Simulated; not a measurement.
# H-SiC-H chair bilayer (AB) in a perpendicular field

What dipole does a perpendicular field induce in the H-SiC-H chair bilayer (AB), and does the gap follow? A positive field points along +c.

Calculated with an electronic-structure code; plane-wave DFT, PBEsol-D3(BJ), built-in PAW (set soft_1); PAW set soft_1, in the first sound run; inputs show where later runs differ.

**1. The structure**

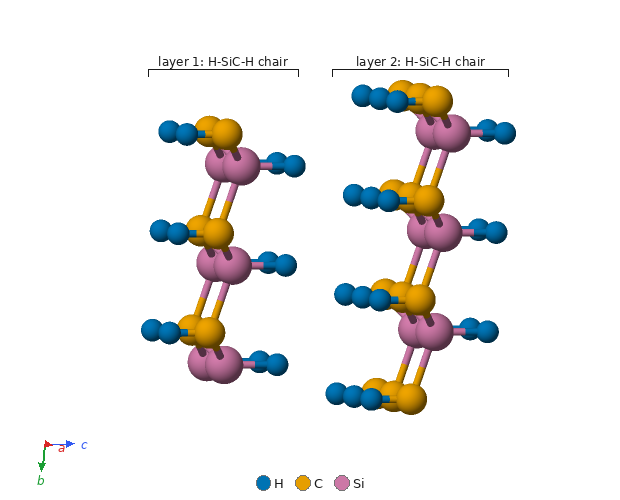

The starting structure, seen from the side, with the c axis across the page (hydrogen blue, carbon orange, silicon pink). 2×3×1 cells are drawn. Some periodic images of atoms are drawn too.

The cell holds 8 atoms: 4 H, 2 C and 2 Si. Its edges and angles: a = 3.086 Å, b = 3.086 Å, c = 48.027 Å, α = 90.0°, β = 90.0°, γ = 120.0°. Regions: layer 1: H-SiC-H chair, 4 atoms (2 H, 1 C and 1 Si); layer 2: H-SiC-H chair, 4 atoms (2 H, 1 C and 1 Si). Vacuum lies along c.

**2. Relaxing the slab**

The starting cell is a guess, so the in-plane lattice and the atoms are relaxed first, with the slab cut off from its images along the normal.

File input.yaml:

```yaml
crystal:
  lattice:
    - [3.0855, 0.0, 0.0]
    - [-1.54275, 2.6721213834, 0.0]
    - [0.0, 0.0, 48.0266666687]
  atoms:
    - { symbol: H, position: [0.6666666667, 0.3333333333, 0.4112298723] }
    - { symbol: C, position: [0.6666666667, 0.3333333333, 0.4335091616] }
    - { symbol: Si, position: [0.3333333333, 0.6666666667, 0.4464880622] }
    - { symbol: H, position: [0.3333333333, 0.6666666667, 0.4760549694] }
    - { symbol: H, position: [0.0, 0.0, 0.5239450306] }
    - { symbol: C, position: [0.0, 0.0, 0.5462243198] }
    - { symbol: Si, position: [0.6666666667, 0.3333333333, 0.5592032204] }
    - { symbol: H, position: [0.6666666667, 0.3333333333, 0.5887701277] }
  periodic: [true, true, false]
kpoints:
  mp_grid: { grid: [12, 12, 1] }
hamiltonian:
  xc: pbesol
  dispersion: d3bj
  pseudopotentials: { kind: paw, paw: { folder: soft_1 }, xc_functional: pbe }
scf:
  occupations: { method: fermi_dirac, width: 0.05 }
  convergence: { dr2_threshold: 1.0e-09 }
relax:
  f_tol: 0.004
  max_steps: 90
  cell: {}
output:
  write_potential: true
  write_density: true
  volumetric_format: npy
```

Started as:

```
> dft run input.yaml --threads 4 --pin off --max-ram 6144MiB --backend cpu --events-out ev --progress --plain --runs-dir out
```

Numbers of over 12 decimals in the logs are rounded to 6 here.

Log:

```text
Warning: relax.cell: scf.convergence.dr2_threshold = 1e-9 eV is looser than the 2.33074849016e-10 eV advised for a relaxation that steers and ends on the stress (1e-10 eV for each atom of the cell: 8, times the square of relax.cell.stress_2d_tol = 0.05 N/m over 18.5 Å (the atoms' height at the walk's start and 5 Å past either face), 2.699e-2 GPa, over a crystal's default 0.05). What an SCF threshold leaves in a stress goes as its square root, and in the free energy as the threshold itself, and one threshold admits the most on a small cell: [figures from the program's tests cut] Set scf.convergence.dr2_threshold to 2.33074849016e-10 eV or tighter. [rest of the remark cut]
Engine: dft, x86_64-unknown-linux-gnu
Pseudopotentials: kind: paw
Pseudopotential: H, paw, valence charge 1, recommended cutoff 420 eV (normal), soft_1/H.paw
Pseudopotential: C, paw, valence charge 4, recommended cutoff 420 eV (normal), soft_1/C.paw
Pseudopotential: Si, paw, valence charge 4, recommended cutoff 420 eV (normal), soft_1/Si.paw
Functional definition: PBEsol
  exchange = pbesol_x
  correlation = pbesol_c
Crystal: 8 atoms, lattice volume = 395.972 Å³
Basis set: ecut = 420 eV, 7697 PW (Γ), exchange–correlation on 48×48×648 points (8 copies of the dense FFT grid, shifted against one another)
Bands: 18, of which v1, the nominal top of the filled ones, is band 10 counted from 1 (9 counted from 0)
Symmetry: 6 space group operations
Space group: P3m1 (ITA 156), of the structure as read, at distance tolerance 7.3e-5 Å
k-points: 19 of 144 (time reversal used)
Non-local potential: H, projectors of the file, l = 0: 2, l = 1: 1
Non-local potential: C, projectors of the file, l = 0: 2, l = 1: 2, l = 2: 1
Non-local potential: Si, projectors of the file, l = 0: 2, l = 1: 2, l = 2: 1
PAW form: soft (Blöchl's): semilocal exchange-correlation on the pseudo side does not see the compensation charge
PAW frozen core: C, regenerated for the run's functional, and the local potential with it (the file was generated under x = pbe(κ = 0.804, μ = 0.219515), c = pbe(β = 0.066725))
PAW frozen core: Si, regenerated for the run's functional, and the local potential with it (the file was generated under x = pbe(κ = 0.804, μ = 0.219515), c = pbe(β = 0.066725))
PAW one-centre angular grid: H, 110 points (default); XC on 64 Gauss nodes
PAW one-centre angular grid: C, 110 points (default); XC on 64 Gauss nodes
PAW one-centre angular grid: Si, 110 points (default); XC on 64 Gauss nodes
Initial density: superposition of atomic densities (neutral atoms: chi_scale 0, normalization atom)
Initial wavefunctions: pseudopotential atomic-orbital guess
Functional: x = pbesol(κ = 0.804, μ = 0.123457), c = pbesol(β = 0.046)
SCF iter   1: F=—  HF=-1805.697236 eV  |F-HF|=—  |Δ(HF+E_count)|=         —  Δρ=5.78e-2  dr2=1.65e1  ethr=3.10e-3  ⟨swp⟩=14.9  Hψ=3939  notcnv=0  defer=4
preconditioner: auto → Resta (q_TF=auto, 1.659 Å⁻¹)  ε∞=1.4  [insulator: Δε(μ)=5.840 eV  Ē_g=13.707 eV  σ=0.050 eV  W_gap=1.00  n_scr=24 (ndim 8)  ℏωp=8.3 eV  f_vac=0.750  D(μ)=0.00/eV (n_scr^D=0)  ε∞_Penn≈1.4  vacuum switching on, ρ_ref=1.4e-2 e/Å³]
SCF iter   2: F=—  HF=-1800.723787 eV  |F-HF|=—  |Δ(HF+E_count)|=    4.97e0  Δρ=2.22e-2  dr2=1.55e0  ethr=3.10e-3  ⟨swp⟩=5.6  Hψ=1255  notcnv=0  defer=54
SCF iter   3: F=—  HF=-1800.362144 eV  |F-HF|=—  |Δ(HF+E_count)|=   3.62e-1  Δρ=8.92e-3  dr2=3.37e-1  ethr=3.10e-3  ⟨swp⟩=5.9  Hψ=989  notcnv=0  defer=57
SCF iter   4: F=—  HF=-1800.316516 eV  |F-HF|=—  |Δ(HF+E_count)|=   4.56e-2  Δρ=3.85e-3  dr2=1.63e-1  ethr=1.69e-3  ⟨swp⟩=4.7  Hψ=882  notcnv=0  defer=48
SCF iter   5: F=—  HF=-1800.279164 eV  |F-HF|=—  |Δ(HF+E_count)|=   3.74e-2  Δρ=8.48e-4  dr2=6.58e-3  ethr=8.14e-4  ⟨swp⟩=5.6  Hψ=824  notcnv=0  defer=45
SCF iter   6: F=—  HF=-1800.278269 eV  |F-HF|=—  |Δ(HF+E_count)|=   8.96e-4  Δρ=1.68e-4  dr2=2.28e-4  ethr=3.29e-5  ⟨swp⟩=4.6  Hψ=823  notcnv=0  defer=47
SCF iter   7: F=—  HF=-1800.278310 eV  |F-HF|=—  |Δ(HF+E_count)|=   4.12e-5  Δρ=6.26e-5  dr2=2.16e-5  ethr=1.14e-6  ⟨swp⟩=3.3  Hψ=649  notcnv=0  defer=46
SCF iter   8: F=—  HF=-1800.278308 eV  |F-HF|=—  |Δ(HF+E_count)|=   1.23e-6  Δρ=2.47e-5  dr2=5.43e-6  ethr=1.08e-7  ⟨swp⟩=3.3  Hψ=596  notcnv=0  defer=45
SCF iter   9: F=—  HF=-1800.278309 eV  |F-HF|=—  |Δ(HF+E_count)|=   8.48e-8  Δρ=1.09e-5  dr2=7.10e-7  ethr=2.71e-8  ⟨swp⟩=3.0  Hψ=515  notcnv=0  defer=45
SCF iter  10: F=—  HF=-1800.278352 eV  |F-HF|=—  |Δ(HF+E_count)|=   4.36e-5  Δρ=2.85e-6  dr2=7.17e-8  ethr=3.55e-9  ⟨swp⟩=2.8  Hψ=603  notcnv=0  defer=45
SCF iter  11: F=—  HF=-1800.278352 eV  |F-HF|=—  |Δ(HF+E_count)|=   2.50e-8  Δρ=9.73e-7  dr2=4.09e-9  ethr=3.59e-10  ⟨swp⟩=2.8  Hψ=556  notcnv=0  defer=45
SCF iter  12: F=—  HF=-1800.278352 eV  |F-HF|=—  |Δ(HF+E_count)|=   1.32e-9  Δρ=2.74e-7  dr2=1.21e-9  ethr=5.00e-12  ⟨swp⟩=11.9  Hψ=2308  notcnv=0
SCF iter  13: F=-1800.278352 eV  HF=-1800.278352 eV  |F-HF|=9.09e-13  |Δ(HF+E_count)|=  2.31e-10  Δρ=8.12e-8  dr2=2.27e-11  ethr=5.00e-12  ⟨swp⟩=10.1  Hψ=1901  notcnv=0
SCF 1 converged in 13 iterations: F = -1800.278352 eV  dr2 = 2.27e-11
  greatest PAW one-centre occupation: 0.648 electrons in one spin orbital (limit 2), on the C atom at site 5 (counted from 0), in its partial waves of l = 0
relax step   1: F+E_penalty+E_count = -1800.27835221 eV  Δ(F+E_penalty+E_count) = +0.000e0 eV  max|allowed force component| = 2.301e0 eV/Å  Δτ_max = 0.0000 Å  P = -0.430 N/m  Ω = 395.972 Å³  fix = [c, alpha, beta]  reactions: c +0.000 N/m  (13 SCF iters, accepted)
Crystal: 8 atoms, lattice volume = 400.264 Å³
Basis set: ecut = 420 eV, 7781 PW (Γ), exchange–correlation on 48×48×648 points (8 copies of the dense FFT grid, shifted against one another)
Initial density: handed on by an earlier stage of this run
Initial wavefunctions: those handed on with the density
SCF iter   1: F=—  HF=-1800.692811 eV  |F-HF|=—  |Δ(HF+E_count)|=         —  Δρ=1.67e-2  dr2=1.02e0  ethr=3.10e-3  ⟨swp⟩=11.3  Hψ=2947  notcnv=0
preconditioner: auto → Resta (q_TF=auto, 1.656 Å⁻¹)  ε∞=1.5  [insulator: Δε(μ)=2.388 eV  Ē_g=11.472 eV  σ=0.050 eV  W_gap=1.00  n_scr=24 (ndim 8)  ℏωp=8.3 eV  f_vac=0.783  D(μ)=0.00/eV (n_scr^D=0)  ε∞_Penn≈1.5  vacuum switching on, ρ_ref=9.5e-3 e/Å³]
SCF iter   2: F=—  HF=-1800.511190 eV  |F-HF|=—  |Δ(HF+E_count)|=   1.82e-1  Δρ=5.72e-3  dr2=1.97e-1  ethr=3.10e-3  ⟨swp⟩=4.1  Hψ=859  notcnv=0  defer=59
SCF iter   3: F=—  HF=-1800.477078 eV  |F-HF|=—  |Δ(HF+E_count)|=   3.41e-2  Δρ=4.06e-3  dr2=3.81e-2  ethr=9.85e-4  ⟨swp⟩=4.7  Hψ=899  notcnv=0  defer=56
[...]
relax step   4: F+E_penalty+E_count = -1800.51182916 eV  Δ(F+E_penalty+E_count) = -7.150e-4 eV  max|allowed force component| = 1.639e-2 eV/Å  Δτ_max = 0.0281 Å  P = -0.138 N/m  Ω = 398.258 Å³  energy of the carried Pulay correction = -4.697e-4 eV  fix = [c, alpha, beta]  reactions: c -0.000 N/m  (9 SCF iters, accepted)
[...]
relax step   5: F+E_penalty+E_count = -1800.51198740 eV  Δ(F+E_penalty+E_count) = -1.582e-4 eV  max|allowed force component| = 4.461e-3 eV/Å  Δτ_max = 0.0119 Å  P = -0.033 N/m  Ω = 397.942 Å³  energy of the carried Pulay correction = -4.051e-4 eV  fix = [c, alpha, beta]  reactions: c -0.000 N/m  (8 SCF iters, accepted)
[...]
relax step   6: F+E_penalty+E_count = -1800.51201205 eV  Δ(F+E_penalty+E_count) = -2.464e-5 eV  max|allowed force component| = 9.252e-4 eV/Å  Δτ_max = 0.0022 Å  P = -0.001 N/m  Ω = 397.849 Å³  energy of the carried Pulay correction = -3.859e-4 eV  fix = [c, alpha, beta]  reactions: c -0.000 N/m  (7 SCF iters, accepted)
Initial wavefunctions: pseudopotential atomic-orbital guess (no wavefunctions were taken with the density)
iter 1 solved again at ethr=1.13e-6 eV; its pass at ethr=3.10e-3 eV (dr2=2.26e-4 eV) is discarded
SCF iter   1: F=—  HF=-1800.510969 eV  |F-HF|=—  |Δ(HF+E_count)|=         —  Δρ=5.06e-5  dr2=2.33e-7  ethr=1.13e-6  ⟨swp⟩=5.0  Hψ=5151  notcnv=0
eigensolver tolerance schedule: the retry pair's looser diagonalisation over-reported the residual by 970.45 of it (diagonalisation noise at 0.55 of the residual, at the tolerance the schedule requests for it); recorded, not acted on — ethr = c·dr2/N_el stays at c = 1.0e-1
preconditioner: auto → Resta (q_TF=auto, 1.657 Å⁻¹)  ε∞=1.5  [insulator: Δε(μ)=2.128 eV  Ē_g=11.316 eV  σ=0.050 eV  W_gap=1.00  n_scr=24 (ndim 8)  ℏωp=8.3 eV  f_vac=0.779  D(μ)=0.00/eV (n_scr^D=0)  ε∞_Penn≈1.5  vacuum switching on, ρ_ref=9.3e-3 e/Å³]
SCF iter   2: F=—  HF=-1800.511851 eV  |F-HF|=—  |Δ(HF+E_count)|=   8.82e-4  Δρ=2.54e-5  dr2=6.80e-8  ethr=1.17e-9  ⟨swp⟩=4.8  Hψ=954  notcnv=0
SCF iter   3: F=—  HF=-1800.512357 eV  |F-HF|=—  |Δ(HF+E_count)|=   5.05e-4  Δρ=3.97e-6  dr2=4.46e-8  ethr=3.40e-10  ⟨swp⟩=2.9  Hψ=766  notcnv=0
SCF iter   4: F=—  HF=-1800.512386 eV  |F-HF|=—  |Δ(HF+E_count)|=   2.91e-5  Δρ=7.38e-7  dr2=1.79e-9  ethr=2.23e-10  ⟨swp⟩=2.8  Hψ=624  notcnv=0  defer=1
iter 5 met the thresholds in force, and the SCF goes on: an eigenvalue changes by 7.68 meV, over its tolerance of 1.09 meV (output.eigenvalues, Limitations)
SCF iter   5: F=-1800.512387 eV  HF=-1800.512387 eV  |F-HF|=2.34e-7  |Δ(HF+E_count)|=   1.08e-6  Δρ=2.10e-7  dr2=2.50e-10  ethr=5.00e-12  ⟨swp⟩=22.2  Hψ=3557  notcnv=0
iter 6 met the thresholds in force, and the SCF goes on: an eigenvalue changes by 3.77 meV, over its tolerance of 1.01 meV (output.eigenvalues, Limitations)
SCF iter   6: F=-1800.512387 eV  HF=-1800.512387 eV  |F-HF|=5.22e-9  |Δ(HF+E_count)|=   2.29e-7  Δρ=6.07e-8  dr2=1.09e-11  ethr=1.25e-12  ⟨swp⟩=11.0  Hψ=2451  notcnv=0
Mixer restart at iter 6: flushing history
SCF iter   7: F=-1800.512387 eV  HF=-1800.512387 eV  |F-HF|=2.89e-11  |Δ(HF+E_count)|=   5.24e-9  Δρ=5.41e-8  dr2=1.63e-11  ethr=1.00e-12  ⟨swp⟩=8.1  Hψ=2011  notcnv=0
SCF 7 converged in 7 iterations: F = -1800.512387 eV  dr2 = 1.63e-11
relax step   7: F+E_penalty+E_count = -1800.51238725 eV  Δ(F+E_penalty+E_count) = -3.752e-4 eV  max|allowed force component| = 1.052e-3 eV/Å  Δτ_max = 0.0000 Å  P = -0.000 N/m  Ω = 397.849 Å³  fix = [c, alpha, beta]  reactions: c -0.000 N/m  stress off target by 3.11e-5 N/m on what of the cell is left free  SCF on the basis re-selected at this cell (its energy is not comparable with the rows above)  (7 SCF iters)
basis re-selected at this cell: Δ(F+E_penalty+E_count) = -3.752e-4 eV, ΔP = +0.001 N/m vs the last step (what re-selecting the basis moved, of the pressure what is left beyond the Pulay correction that the steps carried, after the strain that the cell walked since its last selection, with what the two solves' SCF thresholds leave and, on support functions, any second-order correction that the steps lacked; it is no m [...]
WARN: The output density's exchange-correlation potential varies sharply where the density is thin. Do not read a vacuum level from v_tot or v_xc, or from such a field of the output density. On a cell that repeats whose density bears no net charge and no dipole along the vacuum's axis use v_es (v_loc + v_h of the components); under efield.dipole_correction with no amplitude use v_es + v_field, which holds any externa [...]
SCF converged after 7 iterations
an eigenvalue changed by more than its tolerance at an iteration that met the thresholds in force, so the SCF went on 2 times, its first undamped step at iteration 6: the last check found none over its tolerance
Free energy (F): -1800.512387 eV
Harris-Foulkes:  -1800.512387 eV  (|F-HF|=2.89e-11)
Internal energy: -1800.512387 eV  (E = F + TS)
E sigma→0 (E₀):  -1800.512387 eV
Fermi energy:    -3.440090 eV
--- Per-component energies (eV) ---
  E_band       = -212.089748
  E_kinetic    = 316.517174
  E_local      = -40244.716040  (includes V_loc(G=0)·N_el)
  E_nonlocal   = 94.284108
  E_hartree    = 19951.776850
  E_xc         = -242.444469
  E_vxc        = -259.527959  (∫ρ·V_xc dr)
  E_paw        = -1190.388719  (= ΣΔE_a)
  E_vpaw       = -22.196856  (= ΣTr[D̂ρ^β])
  E_aug_tail   = -0.003910  (compensation charges beyond the density's cutoff)
  E_ewald      = 19514.948297
  E_disp       = -0.591001  (pairwise vdW)
  E_core_change = 0.105322  (= ΣΔE_core)
  E_smearing   = -0.000000  (= −TS)
  E_closure    = 0.000000  (closes the sum)
  Σ components = -1800.512387   (vs F -1800.512387, Δ=0.00e0)
--- Forces (eV/Å), atoms counted from 1 ---
  atom   1  H     -0.00000000    -0.00000000     0.00105231
  atom   2  C      0.00000000     0.00000000     0.00008071
  atom   3  Si     0.00000000    -0.00000000    -0.00051987
  atom   4  H      0.00000000     0.00000000    -0.00058926
  atom   5  H      0.00000000    -0.00000000     0.00102527
  atom   6  C      0.00000000     0.00000000     0.00011914
  atom   7  Si     0.00000000    -0.00000000    -0.00053268
  atom   8  H      0.00000000     0.00000000    -0.00063171
  max |Σ_I F_I| component: 3.92e-6 eV/Å
--- 2D stress c σ (N/m, compression-positive) ---
       -0.000031      -0.000000      -0.000000
       -0.000000      -0.000031       0.000000
       -0.000000       0.000000      -0.000000
  P = ½ c Tr σ = -0.0000 N/m
--- Band table (eV; the first three rows and the last of 19) ---
  k-point 0: bands = [... 6 lower, -6.1576, -6.1576, -4.5261, -4.5261, -2.3567 (-2.3568°), -1.5514, -1.0195, -0.2631, ... 4 higher]
  k-point 1: bands = [... 6 lower, -6.6274, -6.3073, -5.0908, -4.6758, -2.2319 (-2.2319°), -1.4076, -0.8784, -0.1022, ... 4 higher]
  k-point 2: bands = [... 6 lower, -6.6747, -6.6533, -6.2906, -5.0433, -1.8767 (-1.8767°), -0.9785, -0.4683, -0.0499, ... 4 higher]
  k-point 18: bands = [... 6 lower, -9.2336, -8.5153, -8.2763, -6.6110, -1.2035, 0.3371, 0.6912, 1.2454, ... 4 higher]
  ° read free of the cell's end (the report's vacuum.weakly_bound_levels)
--- Relaxed structure (6 steps of the walk, 6 accepted, 1 SCFs on fresh bases) ---
  F+E_penalty+E_count = -1800.51238725 eV   max|allowed force component| = 1.052e-3 eV/Å   (the final SCF, on the basis selected at the relaxed cell)
  cell:  # Å, volume = 397.8489 Å³
    - [3.092805, 0.0, 0]
    - [-1.546403, 2.678448, 0]
    - [0, 0, 48.0266666687]
  atoms:
    - { symbol: H, position: [0.666667, 0.333333, 0.417886] }
    - { symbol: C, position: [0.666667, 0.333333, 0.440992] }
    - { symbol: Si, position: [0.333333, 0.666667, 0.453030] }
    - { symbol: H, position: [0.333333, 0.666667, 0.484274] }
    - { symbol: H, position: [-2.3129646347434505e-17, -1.8503717076008918e-17, 0.516184] }
    - { symbol: C, position: [-2.3129646347434498e-17, -1.8503717076008915e-17, 0.539277] }
    - { symbol: Si, position: [0.666667, 0.333333, 0.551263] }
    - { symbol: H, position: [0.666667, 0.333333, 0.582519] }
```

Elapsed: 50 s, on 4 threads of Intel Xeon Platinum 8175M at 2.50GHz (Skylake/Cascade Lake), shared host; peak memory 0.71 GiB.

The steps of the relaxation:

```tsv
step	energy less that of the first step (eV)	largest force component (eV/Å)	volume (Å³)
1	0.0000	2.3008	395.97
2	-0.1940	0.5957	400.26
3	-0.2328	0.1144	398.21
4	-0.2335	0.0164	398.26
5	-0.2336	0.0045	397.94
6	-0.2337	0.0009	397.85
7*	-0.2340	0.0011	397.85
```

Relaxation steps marked * repeat the geometry before them on a plane-wave basis chosen anew for their cell, so energy and pressure can jump there.

The run keeps the 6 symmetry operations that it works with, so distortions that break them were not tested.

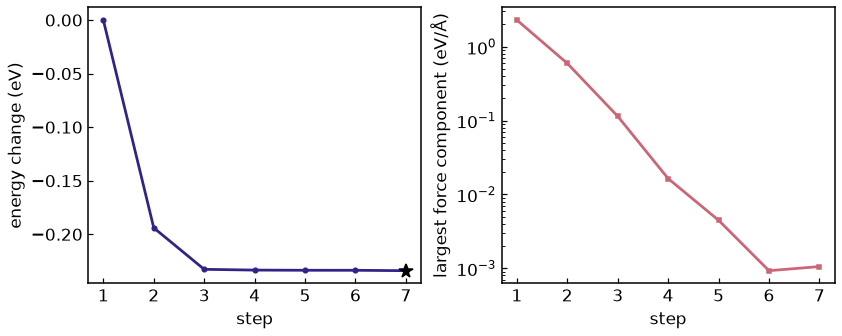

Energy and largest force along the relaxation. Stars mark steps on a basis chosen anew.

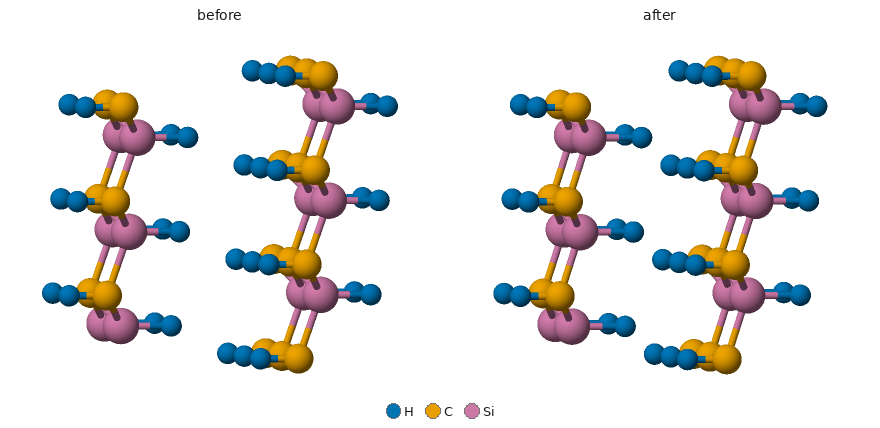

Before and after, at one scale.

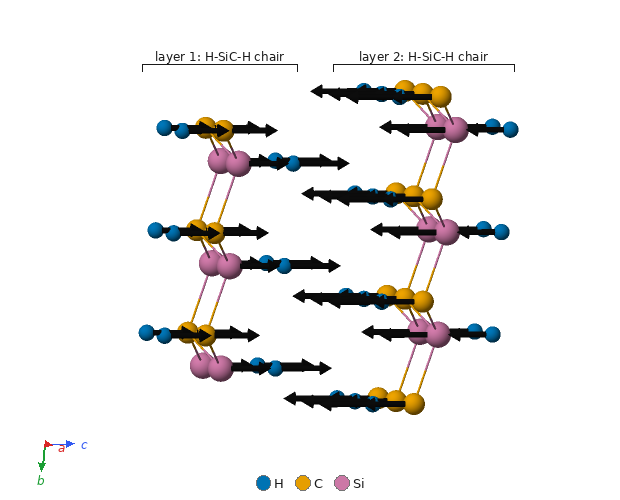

Displacements in the relaxation, exaggerated, measured against the changing cell; the longest in the cell stands for 0.39 Å. 2×3×1 cells are drawn. Some periodic images of atoms are drawn too.

```tsv
cell as run	before	after	change
a (Å)	3.086	3.093	+0.2 %
b (Å)	3.086	3.093	+0.2 %
```

The atoms that moved most (Å, along periodic axes as changes of fractional coordinates times the final cell, across vacuum about the mean position):

```tsv
atom	dx	dy	dz	length
H4	0.000	0.000	0.395	0.395
Si7	0.000	0.000	-0.381	0.381
H5	0.000	0.000	-0.373	0.373
C2	0.000	0.000	0.359	0.359
C6	0.000	0.000	-0.334	0.334
H1	0.000	0.000	0.320	0.320
Si3	0.000	0.000	0.314	0.314
H8	0.000	0.000	-0.300	0.300
```

This step gave:

```
gap on the k-mesh : 2.169 eV
```

The lattice constant a goes from 3.086 to 3.093 Å.

(Part 1 of 4 ends here.)

[Logs are printed without paths, hosts, clocks, repeated set-up lines and the standing remarks that a program may print on its own settings, such as how far it seeks lower states.]

[Hosts, paths, dates, database ids (printed as entryN), source tags and the programs' standing remarks are cut or masked in the printed files.]

[Maps of the electrostatic potential energy from the program leave out the sawtooth potential of an applied field or a dipole correction, so their vacuum need not be flat; planar profiles and work functions include it.]
